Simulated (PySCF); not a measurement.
# AlCl₃GaH₃: core binding energies at several levels of theory, part 3 of 3

PySCF 2.14.0. Atoms count from 0. The steps go on from the part before.

## 8. Core-electron binding energies: SCAN, X2C

The job: settings as JSON, then the geometry in Å.

```
{"job": {"kind": "xps", "basis": "def2-TZVP"}, "charge": 0, "multiplicity": 1}
Cl    -2.955097     0.981185     0.656727
Al    -1.497180    -0.369940    -0.024625
Cl     0.143221    -0.508388     1.555409
Ga     1.735127     0.279262    -0.044909
Cl    -0.129219     0.738115    -1.479054
H     -1.861250    -1.794394    -0.571716
H      2.221572     1.650180     0.487849
H      2.397832    -0.994258    -0.632173
```

Method: delta-SCF UKS SCAN, def2-TZVP on the ionised atom, pcseg-1 elsewhere, spin-free X2C.

Standard output:

```text
ground state, core basis on atom 0 (Cl), 133 functions
  cycle   1  E = -3568.96737206  |g| = 4.04e-01
  cycle   2  E = -3568.94417441  |g| = 5.27e-01
  cycle   3  E = -3569.01313573  |g| = 6.18e-02
  cycle   4  E = -3569.01398206  |g| = 1.87e-02
  cycle   5  E = -3569.01408301  |g| = 5.38e-03
  cycle   6  E = -3569.01408890  |g| = 1.45e-03
  cycle   7  E = -3569.01409021  |g| = 2.53e-04
  E(ground) = -3569.29869095 Eh
hole in Cl 1s of atom 0
  cycle   1  E = -3463.81662145  |g| = 3.72e+00
  cycle   2  E = -3464.41541512  |g| = 1.57e+00
  cycle   3  E = -3464.84761649  |g| = 3.62e-01
  cycle   4  E = -3464.90901223  |g| = 8.75e-02
  cycle   5  E = -3464.91343417  |g| = 2.99e-02
  cycle   6  E = -3464.91401132  |g| = 6.31e-03
  cycle   7  E = -3464.91402856  |g| = 3.11e-03
  cycle   8  E = -3464.91403093  |g| = 3.14e-04
  E(ion) = -3465.21086645 Eh   <S^2> = 0.7517   hole on atom = 1.000   binding energy = 2832.374 eV
hole in Cl 2p of atom 0
  cycle   1  E = -3560.95241407  |g| = 1.62e+00
  cycle   2  E = -3561.10239477  |g| = 1.01e+00
  cycle   3  E = -3561.39345320  |g| = 1.35e-01
  cycle   4  E = -3561.40279976  |g| = 6.29e-02
  cycle   5  E = -3561.40538117  |g| = 1.64e-02
  cycle   6  E = -3561.40554701  |g| = 4.15e-03
  cycle   7  E = -3561.40555796  |g| = 1.32e-03
  cycle   8  E = -3561.40555491  |g| = 3.23e-04
  E(ion) = -3561.70024473 Eh   <S^2> = 0.7513   hole on atom = 1.001   binding energy = 206.764 eV
  2p3/2 = 206.195 eV   2p1/2 = 207.816 eV
ground state, core basis on atom 1 (Al), 133 functions
  cycle   1  E = -3569.03349874  |g| = 5.52e-02
  cycle   2  E = -3569.03318972  |g| = 6.08e-02
  cycle   3  E = -3569.03416600  |g| = 8.42e-03
  cycle   4  E = -3569.03417851  |g| = 1.22e-03
  cycle   5  E = -3569.03418029  |g| = 5.03e-04
  cycle   6  E = -3569.03417974  |g| = 9.49e-05
  E(ground) = -3569.30106720 Eh
hole in Al 1s of atom 1
  cycle   1  E = -3510.37137226  |g| = 2.90e+00
  cycle   2  E = -3510.29081235  |g| = 1.84e+00
  cycle   3  E = -3510.84920058  |g| = 7.84e-01
  cycle   4  E = -3511.27763405  |g| = 1.68e-01
  cycle   5  E = -3511.29403014  |g| = 3.06e-02
  cycle   6  E = -3511.29455103  |g| = 8.78e-03
  cycle   7  E = -3511.29459465  |g| = 3.51e-03
  cycle   8  E = -3511.29460309  |g| = 9.25e-04
  cycle   9  E = -3511.29460503  |g| = 3.29e-04
  E(ion) = -3511.56159730 Eh   <S^2> = 0.7517   hole on atom = 1.000   binding energy = 1571.171 eV
hole in Al 2p of atom 1
  cycle   1  E = -3565.73222210  |g| = 1.06e+00
  cycle   2  E = -3565.48585718  |g| = 1.07e+00
  cycle   3  E = -3565.91012536  |g| = 3.89e-01
  cycle   4  E = -3566.01126158  |g| = 5.39e-02
  cycle   5  E = -3566.01280557  |g| = 1.74e-02
  cycle   6  E = -3566.01299790  |g| = 7.06e-03
  cycle   7  E = -3566.01303433  |g| = 1.56e-03
  cycle   8  E = -3566.01303533  |g| = 5.98e-04
  cycle   9  E = -3566.01303547  |g| = 1.44e-04
  E(ion) = -3566.28549583 Eh   <S^2> = 0.7519   hole on atom = 1.004   binding energy = 82.058 eV
  2p3/2 = 82.070 eV   2p1/2 = 82.536 eV
ground state, core basis on atom 2 (Cl), 133 functions
  cycle   1  E = -3569.01478580  |g| = 4.29e-02
  cycle   2  E = -3569.01467299  |g| = 4.16e-02
  cycle   3  E = -3569.01515359  |g| = 8.79e-03
  cycle   4  E = -3569.01517744  |g| = 2.10e-03
  cycle   5  E = -3569.01517812  |g| = 4.34e-04
  E(ground) = -3569.29990263 Eh
hole in Cl 1s of atom 2
  cycle   1  E = -3463.76800565  |g| = 3.73e+00
  cycle   2  E = -3464.10338219  |g| = 1.72e+00
  cycle   3  E = -3464.65743343  |g| = 5.91e-01
  cycle   4  E = -3464.85840449  |g| = 1.65e-01
  cycle   5  E = -3464.87296719  |g| = 7.69e-02
  cycle   6  E = -3464.87691418  |g| = 7.62e-03
  cycle   7  E = -3464.87694131  |g| = 3.60e-03
  cycle   8  E = -3464.87694752  |g| = 4.71e-04
  E(ion) = -3465.17395842 Eh   <S^2> = 0.7518   hole on atom = 1.000   binding energy = 2833.411 eV
hole in Cl 2p of atom 2
  cycle   1  E = -3560.90675255  |g| = 1.63e+00
  cycle   2  E = -3560.85682479  |g| = 1.17e+00
  cycle   3  E = -3561.31535326  |g| = 2.71e-01
  cycle   4  E = -3561.35994352  |g| = 1.24e-01
  cycle   5  E = -3561.36956559  |g| = 3.65e-02
  cycle   6  E = -3561.37042052  |g| = 4.41e-03
  cycle   7  E = -3561.37042926  |g| = 1.81e-03
  cycle   8  E = -3561.37042862  |g| = 6.45e-04
  cycle   9  E = -3561.37043146  |g| = 2.42e-04
  E(ion) = -3561.66594589 Eh   <S^2> = 0.7514   hole on atom = 1.001   binding energy = 207.731 eV
  2p3/2 = 207.210 eV   2p1/2 = 208.830 eV
```

Wall time 21 s (1 thread of Arm Neoverse V1, shared host); peak memory 0.38 GiB.

The holes in one table. −ε is the ground-state orbital energy:

```
       hole  stands for                                        environment  ΔSCF (eV; 2p as the shell's mean)  −ε (eV)   ⟨S²⟩
Cl1s on Cl0         Cl0                              chlorine bonded to Al                            2832.37   2764.1  0.752
Cl2p on Cl0         Cl0                              chlorine bonded to Al                             206.74    193.4  0.751
Al1s on Al1         Al1  aluminium bonded to 3 Cl, H, in a 4-membered ring                            1571.17   1520.5  0.752
Al2p on Al1         Al1  aluminium bonded to 3 Cl, H, in a 4-membered ring                              82.23     72.3  0.752
Cl1s on Cl2    Cl2, Cl4    chlorine bonded to Al, Ga, in a 4-membered ring                            2833.41   2765.4  0.752
Cl2p on Cl2    Cl2, Cl4    chlorine bonded to Al, Ga, in a 4-membered ring                             207.75    194.7  0.751
```

Each hole run stands for the others of its class of like atoms.

With the spin-orbit splitting: Cl0 2p3/2 206.20, 2p1/2 207.82 eV; Al1 2p3/2 82.07, 2p1/2 82.54 eV; Cl2 2p3/2 207.21, 2p1/2 208.83 eV. The table gives each 2p level as the mean over the whole 2p shell (two parts 2p3/2, one part 2p1/2), which differs a little from the single hole in the log.

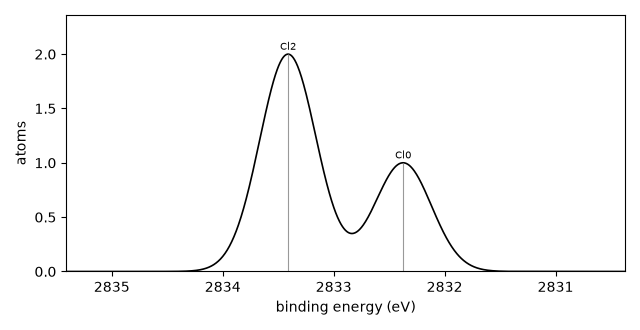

The Cl1s photoelectron lines, weighted by the number of atoms. Lines are broadened to a width of 0.60 eV (Gaussian).

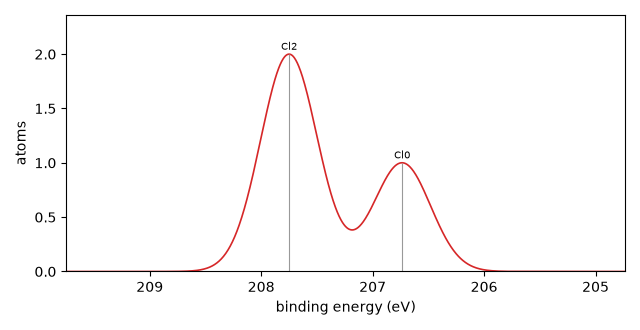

The Cl2p photoelectron lines, weighted by the number of atoms. Lines are broadened to a width of 0.60 eV (Gaussian).

## 9. Core holes by ΔSCF: SCAN, non-relativistic

The job, as its differences from that of step 8:

```diff
@@ -1,2 +1,2 @@
-{"job": {"kind": "xps", "basis": "def2-TZVP"}, "charge": 0, "multiplicity": 1}
+{"job": {"kind": "xps", "x2c": false}, "charge": 0, "multiplicity": 1}
 Cl    -2.955097     0.981185     0.656727
```

Level: delta-SCF UKS SCAN, pcX-2 on the ionised atom, pcseg-1 elsewhere, non-relativistic.

Standard output:

```text
ground state, core basis on atom 0 (Cl), 156 functions
  cycle   1  E = -3549.66628316  |g| = 6.03e-01
  cycle   2  E = -3549.64737050  |g| = 5.04e-01
  cycle   3  E = -3549.70620961  |g| = 1.90e-01
  cycle   4  E = -3549.71309220  |g| = 3.39e-02
  cycle   5  E = -3549.71334321  |g| = 1.16e-02
  cycle   6  E = -3549.71337952  |g| = 2.29e-03
  cycle   7  E = -3549.71338264  |g| = 6.96e-04
  cycle   8  E = -3549.71337774  |g| = 1.33e-04
  E(ground) = -3549.99734311 Eh
hole in Cl 1s of atom 0
  cycle   1  E = -3444.90675545  |g| = 5.42e+00
  cycle   2  E = -3445.57839371  |g| = 2.04e+00
  cycle   3  E = -3446.03299163  |g| = 5.15e-01
  cycle   4  E = -3446.12717710  |g| = 1.36e-01
  cycle   5  E = -3446.13592808  |g| = 4.09e-02
  cycle   6  E = -3446.13666240  |g| = 1.88e-02
  cycle   7  E = -3446.13687146  |g| = 5.77e-03
  cycle   8  E = -3446.13688727  |g| = 1.20e-03
  cycle   9  E = -3446.13688863  |g| = 2.12e-04
  E(ion) = -3446.43137759 Eh   <S^2> = 0.7520   hole on atom = 1.000   binding energy = 2818.173 eV
hole in Cl 2p of atom 0
  cycle   1  E = -3541.66388909  |g| = 1.70e+00
  cycle   2  E = -3541.81542240  |g| = 1.14e+00
  cycle   3  E = -3542.11620197  |g| = 1.27e-01
  cycle   4  E = -3542.12197809  |g| = 6.83e-02
  cycle   5  E = -3542.12485002  |g| = 2.09e-02
  cycle   6  E = -3542.12509209  |g| = 6.75e-03
  cycle   7  E = -3542.12511855  |g| = 1.61e-03
  cycle   8  E = -3542.12511949  |g| = 2.78e-04
  E(ion) = -3542.41951591 Eh   <S^2> = 0.7515   hole on atom = 1.001   binding energy = 206.203 eV
  2p3/2 = 205.631 eV   2p1/2 = 207.257 eV
ground state, core basis on atom 1 (Al), 156 functions
  cycle   1  E = -3549.72398616  |g| = 4.13e-02
  cycle   2  E = -3549.72389740  |g| = 3.79e-02
  cycle   3  E = -3549.72425550  |g| = 7.70e-03
  cycle   4  E = -3549.72427500  |g| = 2.32e-03
  cycle   5  E = -3549.72426952  |g| = 1.98e-04
  E(ground) = -3549.99206223 Eh
hole in Al 1s of atom 1
  cycle   1  E = -3491.19401849  |g| = 3.95e+00
  cycle   2  E = -3491.09079739  |g| = 2.15e+00
  cycle   3  E = -3491.64484108  |g| = 8.95e-01
  cycle   4  E = -3492.13675509  |g| = 3.27e-01
  cycle   5  E = -3492.20065732  |g| = 3.94e-02
  cycle   6  E = -3492.20086980  |g| = 2.67e-02
  cycle   7  E = -3492.20137933  |g| = 7.27e-03
  cycle   8  E = -3492.20141426  |g| = 1.73e-03
  cycle   9  E = -3492.20141557  |g| = 6.48e-04
  cycle  10  E = -3492.20141415  |g| = 1.02e-04
  E(ion) = -3492.46800114 Eh   <S^2> = 0.7520   hole on atom = 1.000   binding energy = 1565.309 eV
hole in Al 2p of atom 1
  cycle   1  E = -3546.42032861  |g| = 1.08e+00
  cycle   2  E = -3546.16685257  |g| = 1.14e+00
  cycle   3  E = -3546.62120632  |g| = 3.63e-01
  cycle   4  E = -3546.70516203  |g| = 7.54e-02
  cycle   5  E = -3546.70798552  |g| = 2.07e-02
  cycle   6  E = -3546.70821319  |g| = 1.08e-02
  cycle   7  E = -3546.70829759  |g| = 2.19e-03
  cycle   8  E = -3546.70829967  |g| = 6.79e-04
  cycle   9  E = -3546.70830258  |g| = 2.06e-04
  E(ion) = -3546.98130417 Eh   <S^2> = 0.7521   hole on atom = 1.004   binding energy = 81.927 eV
  2p3/2 = 81.938 eV   2p1/2 = 82.405 eV
ground state, core basis on atom 2 (Cl), 156 functions
  cycle   1  E = -3549.71423018  |g| = 4.39e-02
  cycle   2  E = -3549.71416800  |g| = 3.69e-02
  cycle   3  E = -3549.71443924  |g| = 9.19e-03
  cycle   4  E = -3549.71445813  |g| = 2.52e-03
  cycle   5  E = -3549.71445943  |g| = 7.47e-04
  cycle   6  E = -3549.71445928  |g| = 1.32e-04
  E(ground) = -3549.99860813 Eh
hole in Cl 1s of atom 2
  cycle   1  E = -3444.85830520  |g| = 5.42e+00
  cycle   2  E = -3445.31756358  |g| = 2.14e+00
  cycle   3  E = -3445.82158057  |g| = 7.30e-01
  cycle   4  E = -3446.06193951  |g| = 2.42e-01
  cycle   5  E = -3446.09294277  |g| = 9.62e-02
  cycle   6  E = -3446.09851695  |g| = 2.20e-02
  cycle   7  E = -3446.09875420  |g| = 5.97e-03
  cycle   8  E = -3446.09877097  |g| = 1.89e-03
  cycle   9  E = -3446.09877221  |g| = 5.17e-04
  cycle  10  E = -3446.09877067  |g| = 1.37e-04
  E(ion) = -3446.39348966 Eh   <S^2> = 0.7521   hole on atom = 1.000   binding energy = 2819.239 eV
hole in Cl 2p of atom 2
  cycle   1  E = -3541.61842380  |g| = 1.70e+00
  cycle   2  E = -3541.60755211  |g| = 1.26e+00
  cycle   3  E = -3542.04713539  |g| = 2.43e-01
  cycle   4  E = -3542.07700869  |g| = 1.33e-01
  cycle   5  E = -3542.08816611  |g| = 3.39e-02
  cycle   6  E = -3542.08885906  |g| = 5.89e-03
  cycle   7  E = -3542.08887992  |g| = 2.36e-03
  cycle   8  E = -3542.08888189  |g| = 5.97e-04
  cycle   9  E = -3542.08888378  |g| = 2.55e-04
  E(ion) = -3542.38437250 Eh   <S^2> = 0.7515   hole on atom = 1.001   binding energy = 207.194 eV
  2p3/2 = 206.674 eV   2p1/2 = 208.300 eV
```

Run time: 22 s. Hardware: 1 thread of Arm Neoverse V1, shared host; peak memory 0.5 GiB.

The holes in one table. −ε is the ground-state orbital energy:

| hole | stands for | environment | ΔSCF (eV; 2p as the shell's mean) | −ε (eV) | ⟨S²⟩ |
| --- | --- | --- | --- | --- | --- |
| Cl1s on Cl0 | Cl0 | chlorine bonded to Al | 2818.17 | 2753.3 | 0.752 |
| Cl2p on Cl0 | Cl0 | chlorine bonded to Al | 206.17 | 193.0 | 0.751 |
| Al1s on Al1 | Al1 | aluminium bonded to 3 Cl, H, in a 4-membered ring | 1565.31 | 1516.9 | 0.752 |
| Al2p on Al1 | Al1 | aluminium bonded to 3 Cl, H, in a 4-membered ring | 82.09 | 72.4 | 0.752 |
| Cl1s on Cl2 | Cl2, Cl4 | chlorine bonded to Al, Ga, in a 4-membered ring | 2819.24 | 2754.7 | 0.752 |
| Cl2p on Cl2 | Cl2, Cl4 | chlorine bonded to Al, Ga, in a 4-membered ring | 207.22 | 194.4 | 0.752 |

Each hole run stands for the others of its class of like atoms.

With the spin-orbit splitting: Cl0 2p3/2 205.63, 2p1/2 207.26 eV; Al1 2p3/2 81.94, 2p1/2 82.40 eV; Cl2 2p3/2 206.67, 2p1/2 208.30 eV. The table gives each 2p level as the mean over the whole 2p shell (two parts 2p3/2, one part 2p1/2), which differs a little from the single hole in the log.

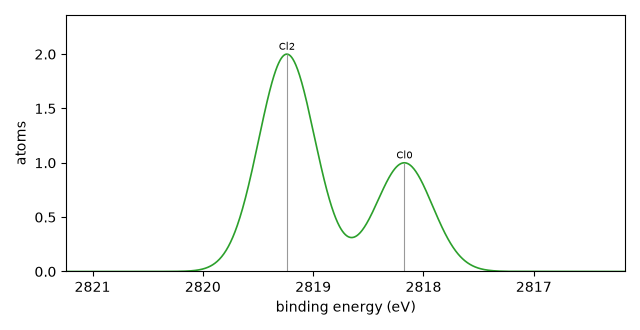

The Cl1s photoelectron lines, weighted by the number of atoms. Lines are broadened to a width of 0.60 eV (Gaussian).

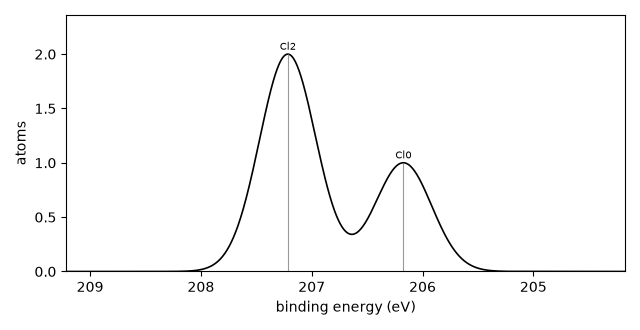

The Cl2p photoelectron lines, weighted by the number of atoms. Lines are broadened to a width of 0.60 eV (Gaussian).

## 10. What came out

What follows sums up all 3 parts.

| quantity | value |
| --- | --- |
| Cl1s binding energies, SCAN/pcX-2 | Cl2 2829.25, Cl0 2828.20 eV |
| Cl2p binding energies, SCAN/pcX-2 | Cl2 207.18, Cl0 206.17 eV |
| Al1s binding energies, SCAN/pcX-2 | Al1 1568.45 eV |
| Al2p binding energies, SCAN/pcX-2 | Al1 82.03 eV |
| Cl1s binding energies, B3LYP/pcX-2 | Cl2 2826.75, Cl0 2825.74 eV |
| Cl2p binding energies, B3LYP/pcX-2 | Cl2 206.81, Cl0 205.76 eV |
| Al1s binding energies, B3LYP/pcX-2 | Al1 1567.29 eV |
| Al2p binding energies, B3LYP/pcX-2 | Al1 81.94 eV |
| Cl1s binding energies, PBE0/pcX-2 | Cl2 2826.19, Cl0 2825.13 eV |
| Cl2p binding energies, PBE0/pcX-2 | Cl2 206.67, Cl0 205.58 eV |
| Al1s binding energies, PBE0/pcX-2 | Al1 1566.46 eV |
| Al2p binding energies, PBE0/pcX-2 | Al1 81.62 eV |
| Cl1s binding energies, PBE/pcX-2 | Cl2 2824.65, Cl0 2823.65 eV |
| Cl2p binding energies, PBE/pcX-2 | Cl2 206.16, Cl0 205.13 eV |
| Al1s binding energies, PBE/pcX-2 | Al1 1565.33 eV |
| Al2p binding energies, PBE/pcX-2 | Al1 81.26 eV |
| Cl1s binding energies, HF/pcX-2 | Cl2 2830.37, Cl0 2829.21 eV |
| Cl2p binding energies, HF/pcX-2 | Cl2 206.85, Cl0 205.67 eV |
| Al1s binding energies, HF/pcX-2 | Al1 1569.30 eV |
| Al2p binding energies, HF/pcX-2 | Al1 81.44 eV |
| Cl1s binding energies, SCAN/pcX-1 | Cl2 2829.29, Cl0 2828.23 eV |
| Cl2p binding energies, SCAN/pcX-1 | Cl2 207.29, Cl0 206.27 eV |
| Al1s binding energies, SCAN/pcX-1 | Al1 1568.55 eV |
| Al2p binding energies, SCAN/pcX-1 | Al1 82.24 eV |
| Cl1s binding energies, SCAN/def2-TZVP | Cl2 2833.41, Cl0 2832.37 eV |
| Cl2p binding energies, SCAN/def2-TZVP | Cl2 207.75, Cl0 206.74 eV |
| Al1s binding energies, SCAN/def2-TZVP | Al1 1571.17 eV |
| Al2p binding energies, SCAN/def2-TZVP | Al1 82.23 eV |
| Cl1s binding energies, SCAN/pcX-2, non-relativistic | Cl2 2819.24, Cl0 2818.17 eV |
| Cl2p binding energies, SCAN/pcX-2, non-relativistic | Cl2 207.22, Cl0 206.17 eV |
| Al1s binding energies, SCAN/pcX-2, non-relativistic | Al1 1565.31 eV |
| Al2p binding energies, SCAN/pcX-2, non-relativistic | Al1 82.09 eV |

**Reading.** Single values in the summary come from the first sound run of each kind (SCAN/pcX-2), which need not be the best level. At SCAN/pcX-2: The Cl2p levels kept as sound span 1.01 eV, from Cl0 (chlorine bonded to Al) up to Cl2 (chlorine bonded to Al, Ga, in a 4-membered ring). At B3LYP/pcX-2: Cl2 (chlorine bonded to Al, Ga, in a 4-membered ring) binds its Cl1s electron 1.01 eV more tightly than Cl0 (chlorine bonded to Al). At PBE0/pcX-2: The Cl2p levels kept as sound span 1.09 eV, from Cl0 (chlorine bonded to Al) up to Cl2 (chlorine bonded to Al, Ga, in a 4-membered ring). At PBE/pcX-2: The Cl1s levels kept as sound span 0.99 eV, from Cl0 (chlorine bonded to Al) up to Cl2 (chlorine bonded to Al, Ga, in a 4-membered ring). At PBE/pcX-2: Cl2 (chlorine bonded to Al, Ga, in a 4-membered ring) binds its Cl2p electron 1.03 eV more tightly than Cl0 (chlorine bonded to Al). At HF/pcX-2: The Cl1s levels kept as sound span 1.16 eV, from Cl0 (chlorine bonded to Al) up to Cl2 (chlorine bonded to Al, Ga, in a 4-membered ring). At SCAN/pcX-1: Cl2 (chlorine bonded to Al, Ga, in a 4-membered ring) binds its Cl1s electron 1.06 eV more tightly than Cl0 (chlorine bonded to Al). At SCAN/pcX-1: Cl2 (chlorine bonded to Al, Ga, in a 4-membered ring) binds its Cl2p electron 1.02 eV more tightly than Cl0 (chlorine bonded to Al).
